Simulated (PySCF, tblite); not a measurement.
# C₅H₇NO: tautomers, NMR shifts

Aim: compute the tautomers, NMR shifts of C₅H₇NO (`C/N=C/CC=C=O`).

Computed with tblite 0.8.0 and PySCF 2.14.0 and routines of our own; the level stands in each step. Atoms count from 0.

## (1) The starting structure

14 atoms, charge 0, multiplicity 1; geometry from: start built from the parent or by distance geometry.

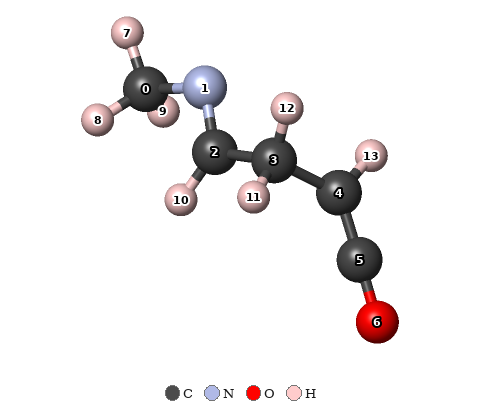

The starting geometry (carbon dark grey, nitrogen light blue, oxygen red, hydrogen pink).

## (2) Relaxing the molecule with GFN2-xTB

The job: settings as JSON, then the geometry in Å.

```
{"job": {"kind": "relax", "xc": "GFN2-xTB", "basis": "xTB"}, "charge": 0, "multiplicity": 1}
C     -2.438300    -0.345700     0.631500
N     -1.430700    -0.048200    -0.378400
C     -0.318000     0.409900     0.155700
C      0.837000     0.766600    -0.749700
C      1.759900    -0.425000    -0.710300
C      2.864800    -0.478400    -0.063900
O      3.876400    -0.511700     0.548000
H     -3.415200    -0.374500     0.141200
H     -2.509100     0.429400     1.406700
H     -2.283800    -1.312100     1.116600
H     -0.207400     0.564500     1.232800
H      1.311100     1.650800    -0.345000
H      0.483100     0.947100    -1.733300
H      1.468800    -1.298600    -1.296300
```

On the command line:

```
$ OMP_NUM_THREADS=1 python redox_run.py task.json out
```

The driver reads the jobs from task.json and runs them one after another.

What it wrote:

```text
step      E/eV     max force
  0    -576.41314    3.860
  1    -576.43631    6.204
  2    -576.57891    2.959
  3    -576.58781    2.187
  4    -576.63087    0.297
  5    -576.63542    0.195
  6    -576.64224    0.232
  7    -576.64513    0.175
  8    -576.64787    0.169
  9    -576.65060    0.216
 10    -576.65390    0.285
 11    -576.65730    0.266
 12    -576.66044    0.171
 13    -576.66286    0.138
 14    -576.66480    0.142
 15    -576.66659    0.142
 16    -576.66799    0.094
 17    -576.66898    0.087
 18    -576.66984    0.091
 19    -576.67078    0.101
 20    -576.67187    0.089
 21    -576.67297    0.098
 22    -576.67396    0.099
 23    -576.67491    0.109
 24    -576.67589    0.116
 25    -576.67686    0.083
 26    -576.67779    0.109
 27    -576.67880    0.103
 28    -576.68011    0.119
 29    -576.68185    0.132
 30    -576.68400    0.134
 31    -576.68647    0.134
 32    -576.68936    0.145
 33    -576.69300    0.172
 34    -576.69755    0.202
 35    -576.70230    0.220
 36    -576.70627    0.192
 37    -576.70022    0.429
 38    -576.71079    0.173
 39    -576.71252    0.118
 40    -576.71548    0.058
 41    -576.71617    0.060
 42    -576.71656    0.052
 43    -576.71690    0.045
 44    -576.71726    0.044
 45    -576.71753    0.044
 46    -576.71775    0.042
 47    -576.71798    0.038
 48    -576.71826    0.037
 49    -576.71857    0.045
 50    -576.71887    0.064
 51    -576.71917    0.064
 52    -576.71950    0.056
 53    -576.71990    0.057
 54    -576.72048    0.071
 55    -576.72098    0.069
 56    -576.72164    0.063
 57    -576.72232    0.063
 58    -576.72301    0.059
 59    -576.72360    0.054
 60    -576.72404    0.055
 61    -576.72436    0.040
 62    -576.72470    0.038
 63    -576.72505    0.046
 64    -576.72547    0.053
 65    -576.72597    0.070
 66    -576.72658    0.061
 67    -576.72714    0.066
 68    -576.72776    0.078
 69    -576.72844    0.085
 70    -576.72921    0.090
 71    -576.73012    0.058
 72    -576.73053    0.071
 73    -576.73103    0.066
 74    -576.73141    0.060
 75    -576.73241    0.046
 76    -576.73269    0.060
 77    -576.73321    0.051
 78    -576.73359    0.046
 79    -576.73401    0.076
 80    -576.73445    0.096
 81    -576.73470    0.114
 82    -576.73512    0.074
 83    -576.73538    0.040
 84    -576.73565    0.033
 85    -576.73579    0.033
 86    -576.73592    0.032
 87    -576.73611    0.038
 88    -576.73637    0.033
 89    -576.73662    0.034
 90    -576.73678    0.037
 91    -576.73695    0.053
 92    -576.73719    0.062
 93    -576.73749    0.064
 94    -576.73769    0.026
 95    -576.73776    0.027
 96    -576.73779    0.022
 97    -576.73783    0.021
 98    -576.73788    0.031
 99    -576.73791    0.020
100    -576.73793    0.009
```

Relaxation path: (not every step is listed)

```
step  energy from step 0 (eV)  largest force (eV/Å)
   0                   0.0000                3.8597
   1                  -0.0232                6.2039
   2                  -0.1658                2.9590
   3                  -0.1747                2.1873
   4                  -0.2177                0.2966
   5                  -0.2223                0.1951
   6                  -0.2291                0.2315
   7                  -0.2320                0.1746
   8                  -0.2347                0.1693
  16                  -0.2549                0.0935
  24                  -0.2627                0.1160
  32                  -0.2762                0.1446
  40                  -0.3023                0.0578
  48                  -0.3051                0.0367
  56                  -0.3085                0.0626
  64                  -0.3123                0.0530
  72                  -0.3174                0.0709
  80                  -0.3213                0.0965
  88                  -0.3232                0.0333
  95                  -0.3246                0.0275
  96                  -0.3247                0.0217
  97                  -0.3247                0.0206
  98                  -0.3247                0.0313
  99                  -0.3248                0.0199
 100                  -0.3248                0.0091
```

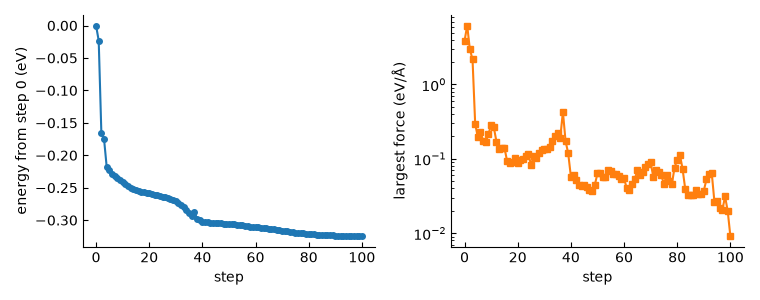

Energy and force, step by step.

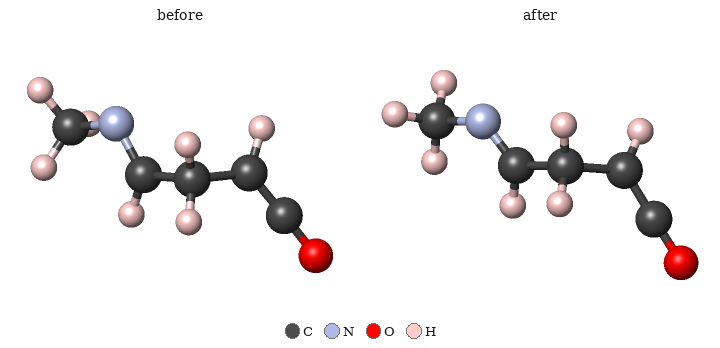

The geometry before (left) and after (right).

Distances of close pairs at the start and the end, largest changes first:

| bond | before (Å) | after (Å) | change (Å) |
| --- | --- | --- | --- |
| N1–C2 | 1.317 | 1.253 | -0.064 |
| C0–N1 | 1.457 | 1.428 | -0.030 |
| C3–H12 | 1.061 | 1.090 | +0.029 |
| C5–O6 | 1.183 | 1.165 | -0.018 |
| C4–H13 | 1.091 | 1.077 | -0.015 |
| C2–C3 | 1.510 | 1.497 | -0.014 |
| C4–C5 | 1.281 | 1.293 | +0.011 |
| C3–H11 | 1.082 | 1.092 | +0.010 |

The end geometry stands in the next job.

## (3) Infrared spectrum with GFN2-xTB

The job: settings as JSON, then the geometry in Å.

```
{"job": {"kind": "ir", "xc": "GFN2-xTB", "basis": "xTB"}, "charge": 0, "multiplicity": 1}
C     -2.530222    -0.268893     0.643699
N     -1.474809     0.026103    -0.271314
C     -0.326715     0.309275     0.142500
C      0.788254     0.602138    -0.811769
C      1.875758    -0.437681    -0.656463
C      2.963031    -0.245676     0.015724
O      3.955439    -0.059755     0.596596
H     -3.340445     0.439402     0.467564
H     -2.225061    -0.222377     1.698411
H     -2.906414    -1.267147     0.416880
H     -0.057790     0.337431     1.210799
H      1.193118     1.593096    -0.596839
H      0.401128     0.581697    -1.830534
H      1.683373    -1.413451    -1.069587
```

What it wrote:

```text
mode    cm-1     km/mol
  1      34.9      2.20
  2      59.5      3.83
  3     159.8      3.22
  4     171.9      1.03
  5     210.2     16.58
  6     282.8      6.25
  7     365.5     11.40
  8     432.1     22.83
  9     499.7      1.17
 10     589.5     10.59
 11     603.4     32.51
 12     874.3      1.51
 13     913.4      0.18
 14     985.4      5.94
 15    1034.7     30.09
 16    1079.3      1.01
 17    1089.6      3.22
 18    1114.2     19.50
 19    1144.0      1.68
 20    1184.6     13.95
 21    1257.8      3.51
 22    1333.7     22.31
 23    1390.0      5.66
 24    1395.2      6.05
 25    1442.4      3.91
 26    1458.8      2.61
 27    1472.4     16.21
 28    1763.9     56.93
 29    2283.3   1204.90
 30    2807.7    112.67
 31    2883.4     92.55
 32    2975.8     19.79
 33    2988.5     19.58
 34    3003.9     24.23
 35    3004.1     21.59
 36    3096.7      3.04
ZPE 283.432  H(298)-E 307.601  G(298)-E 197.932 kJ/mol  S 367.83 J/(mol K)
```

Which atoms move in the most intense modes:

```csv
cm⁻¹,km/mol,atoms
432,22.8,"C5 56 %, C4 21 %, O6 13 %"
603,32.5,"H13 57 %, C4 24 %"
1035,30.1,"C4 13 %, C0 12 %, H13 10 %"
1764,56.9,"C2 53 %, N1 44 %"
2283,1204.9,"C5 70 %, O6 19 %, C4 11 %"
2808,112.7,H10 93 %
2883,92.5,H8 93 %
3004,24.2,"H7 52 %, H9 42 %"
```

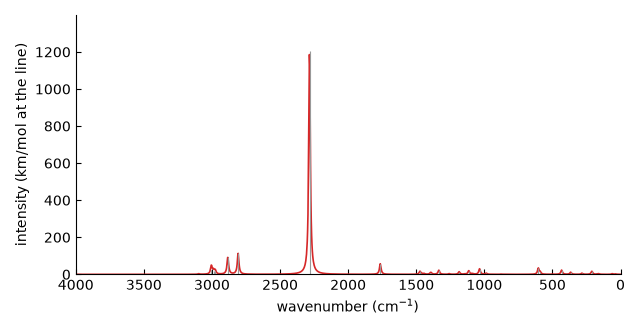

The infrared spectrum from these modes, unscaled. Lines are broadened to a width of 14 cm⁻¹ (Lorentzian).

## (4) Optimising the geometry at PBE0-D3(BJ)/def2-SVP

Settings changed since step 3:

```diff
@@ -1,2 +1,2 @@
-{"job": {"kind": "ir", "xc": "GFN2-xTB", "basis": "xTB"}, "charge": 0, "multiplicity": 1}
+{"job": {"xc": "PBE0", "basis": "def2-SVP", "d3": "d3bj", "grid": 1, "kind": "geom"}, "charge": 0, "multiplicity": 1}
 C     -2.530222    -0.268893     0.643699
```

What it wrote:

```text
step   0  E = -324.05319846  max force = 0.029132
step   1  E = -324.05559757  max force = 0.003425
step   2  E = -324.05567190  max force = 0.000852
step   3  E = -324.05570267  max force = 0.000801
step   4  E = -324.05575584  max force = 0.000866
step   5  E = -324.05578553  max force = 0.000443
step   6  E = -324.05579727  max force = 0.000451
step   7  E = -324.05581210  max force = 0.000841
step   8  E = -324.05581202  max force = 0.000761
step   9  E = -324.05581214  max force = 0.000077
optimisation converged
```

It took 96 s on 1 thread of Intel Xeon at 2.70GHz, shared host.

Along the way:

| step | energy from step 0 (eV) | largest force component (eV/Å) |
| --- | --- | --- |
| 0 | 0.0000 | 1.4980 |
| 1 | -0.0653 | 0.1761 |
| 2 | -0.0673 | 0.0438 |
| 3 | -0.0681 | 0.0412 |
| 4 | -0.0696 | 0.0445 |
| 5 | -0.0704 | 0.0228 |
| 6 | -0.0707 | 0.0232 |
| 7 | -0.0711 | 0.0432 |
| 8 | -0.0711 | 0.0391 |
| 9 | -0.0711 | 0.0040 |

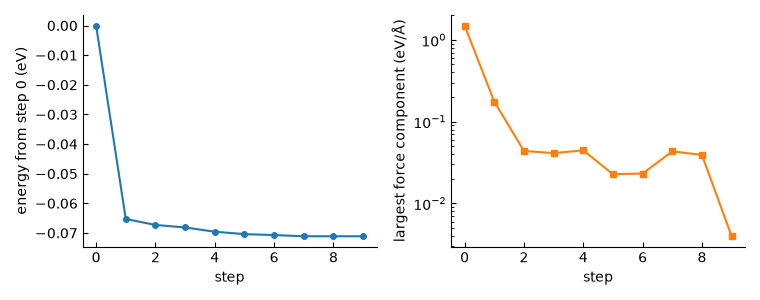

Energy and force, step by step.

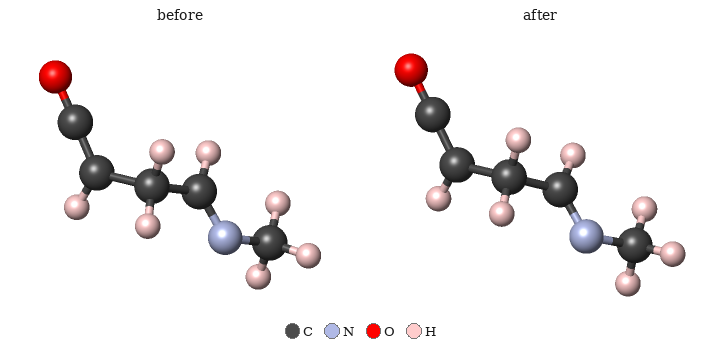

Before and after, at one scale.

Distances of close pairs at the start and the end, largest changes first:

```csv
bond,before (Å),after (Å),change (Å)
C4–C5,1.293,1.317,+0.025
C4–H13,1.077,1.094,+0.017
C0–H7,1.090,1.102,+0.012
C0–H9,1.091,1.102,+0.012
C3–H11,1.092,1.103,+0.011
C3–H12,1.090,1.101,+0.011
C2–H10,1.102,1.113,+0.011
N1–C2,1.253,1.263,+0.010
```

The next job starts from the end point, and lists it.

```
                         at the end point                 value
  point group (found at 0.08 Å tolerance)                    C1
rotational constants (GHz, main isotopes)  11.608, 0.937, 0.911
                        dipole moment (D)                  1.17
```

## (5) Harmonic vibrations (C₅H₇NO): PBE0-D3(BJ)/def2-SVP

The job: settings as JSON, then the geometry in Å.

```
{"job": {"xc": "PBE0", "basis": "def2-SVP", "d3": "d3bj", "grid": 2, "kind": "hessian"}, "charge": 0, "multiplicity": 1}
C     -2.635562    -0.025255     0.372695
N     -1.476028     0.178494    -0.446653
C     -0.349522     0.294430     0.112324
C      0.912333     0.502026    -0.674157
C      1.904674    -0.609005    -0.433651
C      3.043030    -0.450543     0.209998
O      4.050512    -0.304855     0.771702
H     -3.357221     0.789036     0.195890
H     -2.420904    -0.077744     1.459295
H     -3.142248    -0.955619     0.068147
H     -0.225947     0.227453     1.215964
H      1.358424     1.469852    -0.390111
H      0.643566     0.562011    -1.739899
H      1.681735    -1.625593    -0.770095
```

What it wrote:

```text
coarse grid: 11920 points
cycle   1  E = -323.9083635484  dE =  9.331e-01  |g| = 6.746e-01  |ddm| = 4.006e+00
cycle   2  E = -323.6360084493  dE =  2.724e-01  |g| = 1.376e+00  |ddm| = 1.683e+00
cycle   3  E = -323.9954329586  dE = -3.594e-01  |g| = 1.932e-01  |ddm| = 1.144e+00
cycle   4  E = -324.0039090464  dE = -8.476e-03  |g| = 7.025e-02  |ddm| = 2.456e-01
cycle   5  E = -324.0051098457  dE = -1.201e-03  |g| = 1.434e-02  |ddm| = 8.061e-02
cycle   6  E = -324.0051567878  dE = -4.694e-05  |g| = 5.072e-03  |ddm| = 1.817e-02
cycle   7  E = -324.0051610347  dE = -4.247e-06  |g| = 2.499e-03  |ddm| = 6.135e-03
final grid: 115848 points
cycle   8  E = -324.0557706455  dE = -4.232e-06  |g| = 1.162e-02  |ddm| = 2.630e-02
cycle   9  E = -324.0556699765  dE =  1.007e-04  |g| = 2.464e-02  |ddm| = 2.848e-02
cycle  10  E = -324.0557996092  dE = -1.296e-04  |g| = 1.983e-03  |ddm| = 2.041e-02
cycle  11  E = -324.0558005505  dE = -9.413e-07  |g| = 1.819e-04  |ddm| = 2.059e-03
cycle  12  E = -324.0558005569  dE = -6.348e-09  |g| = 1.116e-04  |ddm| = 3.164e-04
cycle  13  E = -324.0558005596  dE = -2.749e-09  |g| = 3.338e-05  |ddm| = 1.116e-04
cycle  14  E = -324.0558005598  dE = -2.257e-10  |g| = 1.044e-05  |ddm| = 3.972e-05
cycle  15  E = -324.0558005599  dE = -2.137e-11  |g| = 4.566e-06  |ddm| = 1.335e-05
converged SCF energy = -324.0558005599

mode    cm-1
  1      48.5
  2      67.7
  3     185.2
  4     188.2
  5     227.7
  6     302.4
  7     397.9
  8     508.4
  9     539.3
 10     608.4
 11     645.0
 12     865.2
 13     934.7
 14    1031.3
 15    1069.5
 16    1108.8
 17    1130.7
 18    1132.7
 19    1166.4
 20    1228.5
 21    1283.6
 22    1381.3
 23    1417.7
 24    1433.4
 25    1449.9
 26    1451.4
 27    1469.4
 28    1816.5
 29    2283.1
 30    2991.5
 31    2995.1
 32    3067.7
 33    3105.0
 34    3129.9
 35    3137.3
 36    3213.5
ZPE 293.159  H(298)-E 316.408  G(298)-E 208.853 kJ/mol  S 360.74 J/(mol K)
```

It took 7.6 min on 1 thread of Intel Xeon at 2.70GHz, shared host; peak memory 1.9 GiB.

Zero-point energy 293.16 kJ/mol (xTB gave 283.43).

## (6) Single point (C₅H₇NO): PBE0-D3(BJ)/def2-TZVP

Geometry: PBE0-D3(BJ)/def2-SVP.

Settings changed since step 5:

```diff
@@ -1,2 +1,2 @@
-{"job": {"xc": "PBE0", "basis": "def2-SVP", "d3": "d3bj", "grid": 2, "kind": "hessian"}, "charge": 0, "multiplicity": 1}
+{"job": {"kind": "sp", "xc": "PBE0", "basis": "def2-TZVP", "d3": "d3bj", "grid": 2}, "charge": 0, "multiplicity": 1}
 C     -2.635562    -0.025255     0.372695
```

What it wrote:

```text
coarse grid: 11920 points
cycle   1  E = -324.3314151264  dE =  9.709e-01  |g| = 6.919e-01  |ddm| = 2.988e+00
cycle   2  E = -324.0657226938  dE =  2.657e-01  |g| = 1.394e+00  |ddm| = 1.836e+00
cycle   3  E = -324.4190963824  dE = -3.534e-01  |g| = 1.985e-01  |ddm| = 1.222e+00
cycle   4  E = -324.4273703570  dE = -8.274e-03  |g| = 7.898e-02  |ddm| = 2.130e-01
cycle   5  E = -324.4287885764  dE = -1.418e-03  |g| = 1.864e-02  |ddm| = 6.888e-02
cycle   6  E = -324.4288666882  dE = -7.811e-05  |g| = 5.096e-03  |ddm| = 1.801e-02
cycle   7  E = -324.4288703988  dE = -3.711e-06  |g| = 2.903e-03  |ddm| = 6.252e-03
final grid: 115848 points
cycle   8  E = -324.4156361560  dE = -3.759e-05  |g| = 1.189e-02  |ddm| = 6.470e-02
cycle   9  E = -324.4155407868  dE =  9.537e-05  |g| = 2.461e-02  |ddm| = 2.193e-02
cycle  10  E = -324.4156640808  dE = -1.233e-04  |g| = 2.390e-03  |ddm| = 1.605e-02
cycle  11  E = -324.4156652836  dE = -1.203e-06  |g| = 3.405e-04  |ddm| = 2.123e-03
cycle  12  E = -324.4156653017  dE = -1.809e-08  |g| = 2.166e-04  |ddm| = 3.601e-04
cycle  13  E = -324.4156653115  dE = -9.799e-09  |g| = 4.741e-05  |ddm| = 2.119e-04
converged SCF energy = -324.4156653115
```

Wall time 28 s (1 thread of Intel Xeon at 2.70GHz, shared host); peak memory 0.76 GiB.

## (7) Single point (C₅H₇NO): PBE0-D3(BJ)/def2-TZVP in tetrahydrofuran

Geometry: PBE0-D3(BJ)/def2-SVP.

Settings changed since step 6:

```diff
@@ -1,2 +1,2 @@
-{"job": {"kind": "sp", "xc": "PBE0", "basis": "def2-TZVP", "d3": "d3bj", "grid": 2}, "charge": 0, "multiplicity": 1}
+{"job": {"kind": "sp", "xc": "PBE0", "basis": "def2-TZVP", "d3": "d3bj", "grid": 2, "solvent": "tetrahydrofuran"}, "charge": 0, "multiplicity": 1}
 C     -2.635562    -0.025255     0.372695
```

What it wrote:

```text
final grid: 115848 points
cycle   1  E = -324.4218754588  dE = -3.808e-04  |g| = 4.208e-02  |ddm| = 1.858e-01
cycle   2  E = -324.4208147767  dE =  1.061e-03  |g| = 8.515e-02  |ddm| = 1.089e-01
cycle   3  E = -324.4222519535  dE = -1.437e-03  |g| = 4.551e-03  |ddm| = 6.253e-02
cycle   4  E = -324.4222556852  dE = -3.732e-06  |g| = 2.488e-03  |ddm| = 7.747e-03
cycle   5  E = -324.4222569120  dE = -1.227e-06  |g| = 7.442e-04  |ddm| = 2.836e-03
cycle   6  E = -324.4222570101  dE = -9.815e-08  |g| = 3.028e-04  |ddm| = 9.316e-04
cycle   7  E = -324.4222570321  dE = -2.199e-08  |g| = 7.041e-05  |ddm| = 2.906e-04
cycle   8  E = -324.4222570331  dE = -9.575e-10  |g| = 2.062e-05  |ddm| = 5.857e-05
converged SCF energy = -324.4222570331
```

Run time: 30 s. Hardware: 1 thread of Intel Xeon at 2.70GHz, shared host; peak memory 0.85 GiB.

## (8) Single point (C₅H₇NO): PBE0-D3(BJ)/def2-TZVP in N,N-dimethylformamide

Geometry: PBE0-D3(BJ)/def2-SVP.

Settings changed since step 7:

```diff
@@ -1,2 +1,2 @@
-{"job": {"kind": "sp", "xc": "PBE0", "basis": "def2-TZVP", "d3": "d3bj", "grid": 2, "solvent": "tetrahydrofuran"}, "charge": 0, "multiplicity": 1}
+{"job": {"kind": "sp", "xc": "PBE0", "basis": "def2-TZVP", "d3": "d3bj", "grid": 2, "solvent": "N,N-dimethylformamide"}, "charge": 0, "multiplicity": 1}
 C     -2.635562    -0.025255     0.372695
```

What it wrote:

```text
final grid: 115848 points
cycle   1  E = -324.4231766845  dE = -6.082e-04  |g| = 4.836e-02  |ddm| = 2.206e-01
cycle   2  E = -324.4218527352  dE =  1.324e-03  |g| = 9.601e-02  |ddm| = 1.246e-01
cycle   3  E = -324.4236734140  dE = -1.821e-03  |g| = 5.233e-03  |ddm| = 7.063e-02
cycle   4  E = -324.4236782265  dE = -4.812e-06  |g| = 2.951e-03  |ddm| = 8.926e-03
cycle   5  E = -324.4236799679  dE = -1.741e-06  |g| = 9.404e-04  |ddm| = 3.661e-03
cycle   6  E = -324.4236801279  dE = -1.600e-07  |g| = 3.809e-04  |ddm| = 1.310e-03
cycle   7  E = -324.4236801627  dE = -3.479e-08  |g| = 8.344e-05  |ddm| = 3.790e-04
cycle   8  E = -324.4236801641  dE = -1.373e-09  |g| = 2.401e-05  |ddm| = 7.132e-05
converged SCF energy = -324.4236801641
```

Run time: 27 s. Hardware: 1 thread of Intel Xeon at 2.70GHz, shared host; peak memory 0.85 GiB.

[end of part 1 of 3]
